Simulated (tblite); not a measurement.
## BHCl$_{2}$: geometry relaxation

The run: geometry relaxation of BHCl$_{2}$. Method and program: GFN2-xTB geometry optimisation, gas phase (tblite 0.8.0).

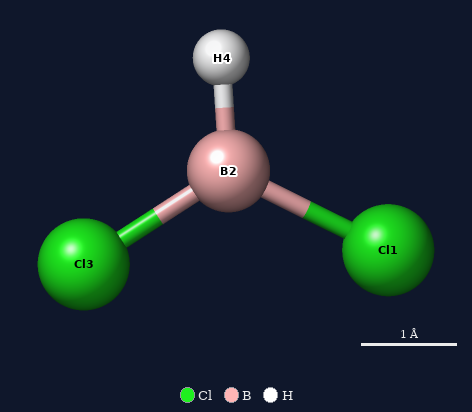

Fig. 1: The starting structure (ball-and-stick view, seen on its broad side; atoms are numbered from 1 in the order of the input). Bond lengths as drawn: B–Cl 1.81 to 1.89 Å and B–H 1.19 Å.

The input:
```
{"job": {"xc": "GFN2-xTB", "basis": "xTB", "kind": "relax"}, "charge": 0, "multiplicity": 1}
Cl     1.657400    -0.725400    -0.034500
B     -0.009900     0.168500     0.036400
Cl    -1.557900    -0.777300    -0.016600
H     -0.048600     1.353300    -0.076700
```

The first line tells a small driver script what to run in tblite; the rest is the geometry in Å.

Launch command:
```bash
OMP_NUM_THREADS=1 python <driver script> task.json out
```

What the program printed:
```
step      E/eV     max force
  0    -296.25242    2.494
  1    -296.42841    2.084
  2    -296.59985    1.965
  3    -296.67419    0.553
  4    -296.68447    0.260
  5    -296.68760    0.164
  6    -296.68914    0.174
  7    -296.69160    0.142
  8    -296.69227    0.078
  9    -296.69243    0.029
 10    -296.69246    0.020
 11    -296.69248    0.020
 12    -296.69250    0.018
 13    -296.69251    0.011
 14    -296.69251    0.004
 15    -296.69251    0.001
```

Trajectory as extended XYZ (Å, eV, eV/Å), 12 frames, from step=0 to step=15:
```
4
Properties=species:S:1:pos:R:3:forces:R:3 step=0 energy=-296.25242
Cl    1.6574   -0.7254   -0.0345   -2.2330   1.0950   0.1830
B    -0.0099    0.1685    0.0364    0.2140  -1.4140  -0.5670
Cl   -1.5579   -0.7773   -0.0166    1.9070   0.9870   0.1620
H    -0.0486    1.3533   -0.0767    0.1110  -0.6680   0.2220
4
Properties=species:S:1:pos:R:3:forces:R:3 step=1 energy=-296.42841
Cl    1.6255   -0.7098   -0.0319   -1.8860   0.8740   0.1550
B    -0.0069    0.1483    0.0283    0.2670  -0.7970  -0.5020
Cl   -1.5307   -0.7632   -0.0143    1.4990   0.6970   0.1360
H    -0.0470    1.3438   -0.0736    0.1200  -0.7740   0.2120
4
Properties=species:S:1:pos:R:3:forces:R:3 step=2 energy=-296.59985
Cl    1.4884   -0.6460   -0.0207    1.0920  -0.6850   0.0370
B     0.0121    0.0883   -0.0081    0.0160   1.9580  -0.1660
Cl   -1.4211   -0.7118   -0.0044   -1.2240  -0.9140   0.0520
H    -0.0384    1.2887   -0.0583    0.1160  -0.3590   0.0770
4
Properties=species:S:1:pos:R:3:forces:R:3 step=4 energy=-296.68447
Cl    1.5261   -0.6661   -0.0222   -0.2090   0.0100   0.0530
B     0.0095    0.1221   -0.0037    0.0700   0.1730  -0.1810
Cl   -1.4564   -0.7334   -0.0055    0.0510  -0.1420   0.0530
H    -0.0382    1.2965   -0.0601    0.0880  -0.0400   0.0760
4
Properties=species:S:1:pos:R:3:forces:R:3 step=5 energy=-296.68760
Cl    1.5164   -0.6637   -0.0205   -0.0210  -0.0690   0.0380
B     0.0119    0.1250   -0.0095   -0.0370   0.0960  -0.1280
Cl   -1.4516   -0.7352   -0.0038   -0.0100  -0.1470   0.0400
H    -0.0357    1.2930   -0.0576    0.0690   0.1200   0.0500
4
Properties=species:S:1:pos:R:3:forces:R:3 step=6 energy=-296.68914
Cl    1.5125   -0.6641   -0.0191    0.0220  -0.0750   0.0280
B     0.0122    0.1279   -0.0140   -0.0760   0.0230  -0.0910
Cl   -1.4502   -0.7386   -0.0024    0.0020  -0.1110   0.0290
H    -0.0336    1.2940   -0.0559    0.0520   0.1630   0.0340
4
Properties=species:S:1:pos:R:3:forces:R:3 step=8 energy=-296.69227
Cl    1.5052   -0.6690   -0.0150    0.0170  -0.0240  -0.0040
B     0.0086    0.1349   -0.0278   -0.0620  -0.0440   0.0180
Cl   -1.4466   -0.7517    0.0018    0.0430   0.0080  -0.0050
H    -0.0262    1.3049   -0.0504    0.0020   0.0600  -0.0080
4
Properties=species:S:1:pos:R:3:forces:R:3 step=9 energy=-296.69243
Cl    1.5053   -0.6700   -0.0148   -0.0040  -0.0100  -0.0060
B     0.0071    0.1347   -0.0283   -0.0200  -0.0020   0.0210
Cl   -1.4458   -0.7525    0.0019    0.0260   0.0050  -0.0060
H    -0.0257    1.3069   -0.0502   -0.0020   0.0070  -0.0090
4
Properties=species:S:1:pos:R:3:forces:R:3 step=10 energy=-296.69246
Cl    1.5054   -0.6703   -0.0150   -0.0100  -0.0060  -0.0050
B     0.0066    0.1346   -0.0278   -0.0010   0.0120   0.0160
Cl   -1.4453   -0.7524    0.0018    0.0130  -0.0030  -0.0050
H    -0.0258    1.3073   -0.0504   -0.0020  -0.0030  -0.0070
4
Properties=species:S:1:pos:R:3:forces:R:3 step=12 energy=-296.69250
Cl    1.5049   -0.6709   -0.0153   -0.0080  -0.0020  -0.0020
B     0.0061    0.1351   -0.0265    0.0140   0.0090   0.0060
Cl   -1.4441   -0.7526    0.0014   -0.0050  -0.0080  -0.0020
H    -0.0259    1.3075   -0.0510   -0.0010   0.0010  -0.0030
4
Properties=species:S:1:pos:R:3:forces:R:3 step=13 energy=-296.69251
Cl    1.5044   -0.6712   -0.0155   -0.0030   0.0000   0.0000
B     0.0062    0.1355   -0.0259    0.0110   0.0010   0.0020
Cl   -1.4438   -0.7529    0.0012   -0.0060  -0.0050   0.0000
H    -0.0259    1.3077   -0.0512   -0.0010   0.0050  -0.0010
4
Properties=species:S:1:pos:R:3:forces:R:3 step=15 energy=-296.69251
Cl    1.5041   -0.6714   -0.0156    0.0000   0.0000   0.0000
B     0.0065    0.1357   -0.0257    0.0010  -0.0010   0.0000
Cl   -1.4438   -0.7532    0.0012    0.0000   0.0000   0.0000
H    -0.0260    1.3080   -0.0513   -0.0010   0.0010   0.0000
```

Key numbers:

```csv
quantity,value
outcome,converged
total energy,−296.6925 eV
hardware,"1 CPU thread, shared host"
peak memory,0.18 GiB
```

Run time: the GFN2-xTB geometry optimisation behind this (4 atoms in its input) took 0.09 s of wall time on one thread of Intel Xeon Platinum 8259CL. The machine was shared with other jobs.
